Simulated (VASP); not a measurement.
# 1T-PdTe2 monolayer and its bilayer, part 5 of 6

What are the lattice, gap and band positions of 1T-PdTe2 monolayer, and what does a second sheet change?

VASP 6.6.1, plane waves and PAW; the level of theory is named at each step.

So far. Step 12 (A rigid stacking): Energy at zero smearing: -11.30582 eV.

## Step 13: Relaxing the bilayer

Level of this step: optB86b-vdW; plane waves and PAW (Pd, Te) (VASP).

The lowest stacking relaxes at the monolayer's lattice.

INCAR reads:

```
SYSTEM = Te2Pd
PREC = Normal
ENCUT = 350
EDIFF = 1E-07
NELM = 120
ISMEAR = 0
SIGMA = 0.03
LREAL = .FALSE.
ALGO = Fast
GGA = MK
AGGAC = 0
LUSE_VDW = .TRUE.
PARAM1 = 0.1234
PARAM2 = 1
LASPH = .TRUE.
NBANDS = 28
LORBIT = 11
LWAVE = .FALSE.
LCHARG = .FALSE.
KPAR = 4
IBRION = 2
NSW = 70
ISIF = 2
EDIFFG = -0.004
POTIM = 0.8
MAXMIX = 40
IDIPOL = 3
LDIPOL = .TRUE.
DIPOL = 0.5 0.5 0.5
```

POSCAR reads:

```
Te2Pd
1.0
    3.9694451875      0.0000000000      0.0000000000
   -1.9847225937      3.4376403713      0.0000000000
    0.0000000000      0.0000000000     25.7258179120
Pd Te
2 4
Direct
    0.0000000000      0.0000000000      0.3850783100
    0.3333333300      0.6666666700      0.6149216900
    0.3333333300      0.6666666700      0.3304073800
    0.6666666700      0.3333333300      0.4397492400
    0.0000000000      1.0000000000      0.5602507600
    0.6666666700      0.3333333300      0.6695926200
```

KPOINTS reads:

```
Automatic mesh
0
Gamma
9 9 1
0 0 0
```

The projector-augmented-wave data sets are Pd and Te (PBE family, release 64).

On the command line:

```console
$ mpirun -np 4 vasp_std
```

What it wrote:

```text
[... set-up lines as in an earlier step ...]
 entering main loop
       N       E                     dE             d eps       ncg     rms          rms(c)
[... 5 cycles as in an earlier step ...]
RMM:   6    -0.116523964137E+02    0.32134E+00   -0.36897E+00   672   0.107E+01    0.920E+00
RMM:   7    -0.115437172942E+02    0.10868E+00   -0.19826E+00   672   0.730E+00    0.497E+00
RMM:   8    -0.113111598607E+02    0.23256E+00   -0.65936E-01   672   0.505E+00    0.470E-01
RMM:   9    -0.113165658500E+02   -0.54060E-02   -0.42601E-02   700   0.885E-01    0.509E-01
RMM:  10    -0.113091867179E+02    0.73791E-02   -0.71528E-03   681   0.386E-01    0.242E-01
RMM:  11    -0.113089215185E+02    0.26520E-03   -0.28260E-03   683   0.292E-01    0.110E-01
RMM:  12    -0.113086024231E+02    0.31910E-03   -0.99145E-04   699   0.140E-01    0.485E-02
RMM:  13    -0.113084596932E+02    0.14273E-03   -0.24228E-04   736   0.774E-02    0.231E-02
RMM:  14    -0.113083585308E+02    0.10116E-03   -0.10114E-04   690   0.439E-02    0.167E-02
RMM:  15    -0.113083248020E+02    0.33729E-04   -0.28417E-05   750   0.221E-02    0.636E-03
RMM:  16    -0.113083216381E+02    0.31639E-05   -0.82654E-06   730   0.131E-02    0.364E-03
RMM:  17    -0.113083525870E+02   -0.30949E-04   -0.46383E-06   652   0.101E-02    0.205E-03
RMM:  18    -0.113083825679E+02   -0.29981E-04   -0.23874E-06   594   0.768E-03    0.181E-03
RMM:  19    -0.113084348736E+02   -0.52306E-04   -0.17793E-05   678   0.105E-02    0.135E-03
RMM:  20    -0.113084401185E+02   -0.52449E-05   -0.10260E-06   520   0.368E-03    0.824E-04
RMM:  21    -0.113084419222E+02   -0.18037E-05   -0.17712E-06   534   0.338E-03    0.368E-04
RMM:  22    -0.113084439483E+02   -0.20261E-05   -0.24186E-07   441   0.236E-03    0.534E-04
RMM:  23    -0.113084463530E+02   -0.24048E-05   -0.16247E-07   423   0.178E-03    0.267E-04
RMM:  24    -0.113084469155E+02   -0.56251E-06   -0.84845E-08   380   0.121E-03    0.207E-04
RMM:  25    -0.113084471888E+02   -0.27330E-06   -0.49973E-08   348   0.881E-04    0.126E-04
RMM:  26    -0.113084472015E+02   -0.12700E-07   -0.88603E-09   248   0.502E-04
   1 F= -.11308447E+02 E0= -.11305949E+02  d E =-.113084E+02
 curvature:   0.00 expect dE= 0.000E+00 dE for cont linesearch  0.000E+00
 trial: gam= 0.00000 g(F)=  0.128E-01 g(S)=  0.000E+00 ort = 0.000E+00 (trialstep = 0.100E+01)
 search vector abs. value=  0.128E-01
 bond charge predicted
       N       E                     dE             d eps       ncg     rms          rms(c)
DAV:   1    -0.113148506274E+02   -0.64034E-02   -0.18602E+00   700   0.636E+00    0.650E-01
RMM:   2    -0.113173661105E+02   -0.25155E-02   -0.34736E-02   672   0.113E+00    0.217E-01
RMM:   3    -0.113180785808E+02   -0.71247E-03   -0.66635E-03   673   0.514E-01    0.162E-01
RMM:   4    -0.113183892302E+02   -0.31065E-03   -0.18467E-03   688   0.263E-01    0.826E-02
RMM:   5    -0.113184379923E+02   -0.48762E-04   -0.47307E-04   728   0.134E-01    0.246E-02
RMM:   6    -0.113184885334E+02   -0.50541E-04   -0.12960E-04   747   0.617E-02    0.186E-02
RMM:   7    -0.113185189482E+02   -0.30415E-04   -0.33520E-05   839   0.267E-02    0.114E-02
RMM:   8    -0.113185337301E+02   -0.14782E-04   -0.18135E-05   700   0.110E-02    0.594E-03
RMM:   9    -0.113185436357E+02   -0.99057E-05   -0.43608E-06   670   0.101E-02    0.190E-03
RMM:  10    -0.113185451238E+02   -0.14880E-05   -0.46932E-07   484   0.383E-03    0.170E-03
RMM:  11    -0.113185456362E+02   -0.51238E-06   -0.15245E-07   426   0.180E-03    0.106E-03
RMM:  12    -0.113185457272E+02   -0.91080E-07   -0.78556E-08   415   0.117E-03
   2 F= -.11318546E+02 E0= -.11315884E+02  d E =-.100985E-01
[... from here on, the cycles between the ionic steps are left out ...]
   3 F= -.11323747E+02 E0= -.11321193E+02  d E =-.152998E-01
   4 F= -.11332000E+02 E0= -.11329599E+02  d E =-.825324E-02
   5 F= -.11342647E+02 E0= -.11340385E+02  d E =-.189001E-01
   6 F= -.11346810E+02 E0= -.11344587E+02  d E =-.416263E-02
   7 F= -.11358239E+02 E0= -.11356111E+02  d E =-.155914E-01
   8 F= -.11375459E+02 E0= -.11373440E+02  d E =-.328121E-01
   9 F= -.11379116E+02 E0= -.11377066E+02  d E =-.364691E-01
  10 F= -.11383352E+02 E0= -.11381363E+02  d E =-.407048E-01
  11 F= -.11388222E+02 E0= -.11386151E+02  d E =-.487056E-02
  12 F= -.11390688E+02 E0= -.11388754E+02  d E =-.733579E-02
  13 F= -.11391250E+02 E0= -.11389271E+02  d E =-.562496E-03
  14 F= -.11391271E+02 E0= -.11389280E+02  d E =-.583248E-03
  15 F= -.11391354E+02 E0= -.11389357E+02  d E =-.828831E-04
  16 F= -.11391538E+02 E0= -.11389523E+02  d E =-.267029E-03
  17 F= -.11391608E+02 E0= -.11389551E+02  d E =-.337277E-03
  18 F= -.11391654E+02 E0= -.11389597E+02  d E =-.453112E-04
  19 F= -.11391738E+02 E0= -.11389679E+02  d E =-.129869E-03
  20 F= -.11391825E+02 E0= -.11389759E+02  d E =-.216559E-03
  21 F= -.11391826E+02 E0= -.11389758E+02  d E =-.218074E-03
  22 F= -.11391860E+02 E0= -.11389799E+02  d E =-.333857E-04
 ZBRENT: can't locate minimum, use default step
 trial-energy change:   -0.000033  1 .order   -0.000031   -0.000035   -0.000028
 step:   1.6639(harm=  2.0264)  dis= 0.00240  next Energy=   -11.391911 (dE=-0.848E-04)
 bond charge predicted
       N       E                     dE             d eps       ncg     rms          rms(c)
DAV:   1    -0.113918624273E+02   -0.27608E-05   -0.18379E-02   684   0.631E-01    0.755E-02
RMM:   2    -0.113918895817E+02   -0.27154E-04   -0.36084E-04   672   0.112E-01    0.182E-02
RMM:   3    -0.113918951004E+02   -0.55187E-05   -0.65190E-05   721   0.476E-02    0.295E-03
RMM:   4    -0.113918984398E+02   -0.33395E-05   -0.15959E-05   815   0.210E-02    0.823E-03
RMM:   5    -0.113918999297E+02   -0.14899E-05   -0.21417E-06   704   0.715E-03    0.421E-03
RMM:   6    -0.113919014517E+02   -0.15220E-05   -0.37565E-07   478   0.326E-03    0.317E-03
RMM:   7    -0.113919017725E+02   -0.32077E-06   -0.12021E-07   420   0.176E-03    0.226E-03
RMM:   8    -0.113919019669E+02   -0.19438E-06   -0.12408E-07   406   0.176E-03    0.906E-04
RMM:   9    -0.113919019056E+02    0.61241E-07   -0.20196E-08   377   0.788E-04
  23 F= -.11391902E+02 E0= -.11389857E+02  d E =-.756013E-04
 curvature:  -1.35 expect dE=-0.120E-05 dE for cont linesearch -0.392E-06
 trial: gam=-0.01851 g(F)=  0.886E-06 g(S)=  0.000E+00 ort = 0.584E-05 (trialstep = 0.666E+00)
 search vector abs. value=  0.710E-06
 reached required accuracy - stopping structural energy minimisation
```

The job ended after 15 min (4 MPI ranks of Intel Xeon 6975P-C (Granite Rapids), shared host; peak memory 1.9 GiB; 57 min of CPU time).

From OUTCAR (step 13):

```text
   NELECT =      44.0000    total number of electrons

 dipolmoment           0.000000      0.000000     -0.000478 electrons x Angstroem

 E-fermi :   0.6290

 k-point     1 :       0.0000    0.0000    0.0000
  band No.  band energies     occupation
    ...
     15      -1.8175      2.00000
     16      -1.2973      2.00000
     17      -0.7171      2.00000
     18       0.3066      2.00000
     19       0.3066      2.00000
     20       0.7136      0.00007
     21       0.7136      0.00007
     22       1.1237      0.00000
     23       2.0619      0.00000
     24       2.0620      0.00000
    ...

Total vdW correction in eV:      9.1514624

  Total        0.1998193      0.1998193     -0.1916608      0.0000000     -0.0000000      0.0000000
  in kB        0.9119868      0.9119868     -0.8747510      0.0000000     -0.0000000      0.0000000
  external PRESSURE =       0.3164076 kB  Pullay stress =       0.0000000 kB

 POSITION                                       TOTAL-FORCE (eV/Angst)
 -----------------------------------------------------------------------------------
      0.00000      0.00000     10.11767        -0.000000      0.000000     -0.001061
     -0.00000      2.29176     15.60868        -0.000000     -0.000000      0.002874
     -0.00000      2.29176      8.68745        -0.000000      0.000000     -0.001269
      1.98472      1.14588     11.53865         0.000000      0.000000     -0.000655
      3.96945      0.00000     14.19248         0.000000     -0.000000     -0.000092
      1.98472      1.14588     17.03253        -0.000000      0.000000      0.000203
 -----------------------------------------------------------------------------------
    total drift:                                0.000005     -0.000000     -0.000695

  FREE ENERGIE OF THE ION-ELECTRON SYSTEM (eV)
  ---------------------------------------------------
  free  energy   TOTEN  =       -11.3919019056 eV

  energy  without entropy=      -11.3878125046  energy(sigma->0) =      -11.38985721

Total vdW correction in eV:      9.1514644

 vacuum level on the upper side and lower side of the slab         4.622         4.661

[... 7 parts as in an earlier step ...]

[... 11 further parts left out ...]
```

The run keeps the 6 symmetry operations of its start, so it cannot find a distortion of lower symmetry.

Relaxation path (22 of 23):

```
step  energy less that of the first step (eV)  largest force (eV/Å)
   1                                   0.0000                0.2441
   2                                  -0.0101                0.1724
   3                                  -0.0153                0.2040
   4                                  -0.0236                0.1809
   5                                  -0.0342                0.3953
   6                                  -0.0384                0.3793
   7                                  -0.0498                0.3306
   8                                  -0.0670                0.2264
   9                                  -0.0707                0.2492
  10                                  -0.0749                0.2084
  11                                  -0.0798                0.1186
  13                                  -0.0828                0.0231
  14                                  -0.0828                0.0213
  15                                  -0.0829                0.0157
  16                                  -0.0831                0.0216
  17                                  -0.0832                0.0430
  18                                  -0.0832                0.0406
  19                                  -0.0833                0.0333
  20                                  -0.0834                0.0216
  21                                  -0.0834                0.0205
  22                                  -0.0834                0.0152
  23                                  -0.0835                0.0029
```

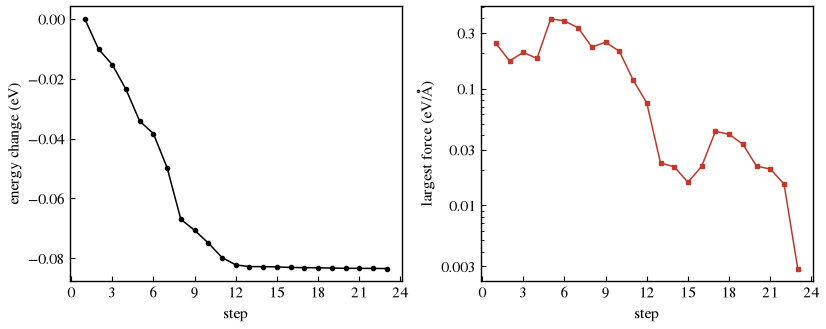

Energy and largest force along the relaxation.

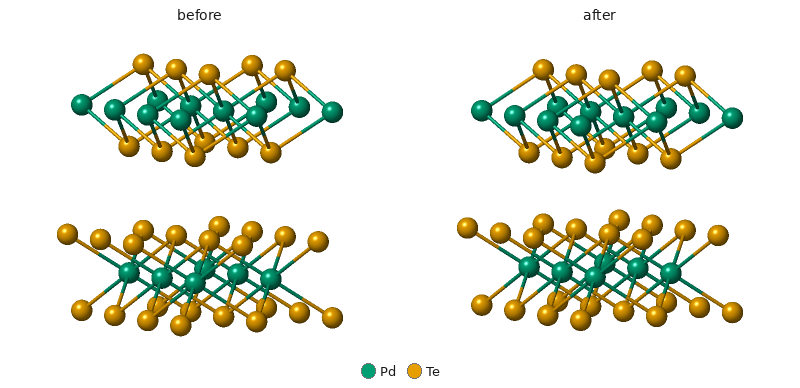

The structure before and after the relaxation, drawn at the same scale.

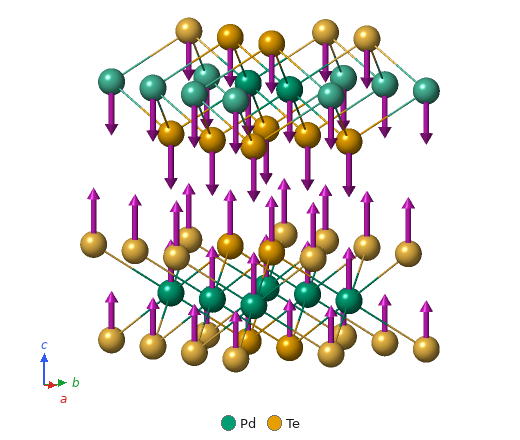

Displacements in the relaxation, exaggerated; the longest in the cell stands for 0.23 Å. 2×1×1 cells are drawn. Some periodic images of atoms are drawn too.

The atoms that moved most (Å):

| atom | dx | dy | dz | length |
| --- | --- | --- | --- | --- |
| Te4 | 0.000 | 0.000 | 0.226 | 0.226 |
| Te5 | 0.000 | 0.000 | -0.220 | 0.220 |
| Pd1 | 0.000 | 0.000 | 0.211 | 0.211 |
| Pd2 | 0.000 | 0.000 | -0.211 | 0.211 |
| Te6 | 0.000 | 0.000 | -0.193 | 0.193 |
| Te3 | 0.000 | 0.000 | 0.187 | 0.187 |

Final coordinates:

```xyz
6
Lattice="3.9694 0.0000 0.0000 -1.9847 3.4376 0.0000 0.0000 0.0000 25.7258" Properties=species:S:1:pos:R:3
Pd    0.0000    0.0000   10.1177
Pd    0.0000    2.2918   15.6087
Te    0.0000    2.2918    8.6874
Te    1.9847    1.1459   11.5386
Te   -1.9847    3.4376   14.1925
Te    1.9847    1.1459   17.0325
```

Numbers from this step:

- electronic cycles: 324
- free energy (TOTEN): -11.39 eV
- energy at zero smearing: -11.39 eV
- Fermi energy: 0.629 eV
- dipole moment: 0, 0, -4.78e-4 e·Å

The run ended after 23 ionic steps, 0.083 eV below its first step, once the forces on the free atoms met EDIFFG = -0.004.

[end of part 5 of 6]

[Lines on the potential files, build, host, timing and source positions are cut from VASP's logs without a mark.]

[Logs are printed without paths, hosts, clocks, repeated set-up lines and the standing remarks that a program may print on its own settings, such as how far it seeks lower states.]

[Hosts, paths, dates, database ids (printed as entryN), source tags and the programs' standing remarks are cut or masked in the printed files.]

[Runs that stopped without an error message from VASP are left out.]

[In band tables of VASP the shares of atoms and orbitals are scaled to a sum of 1 inside the atoms' spheres.]
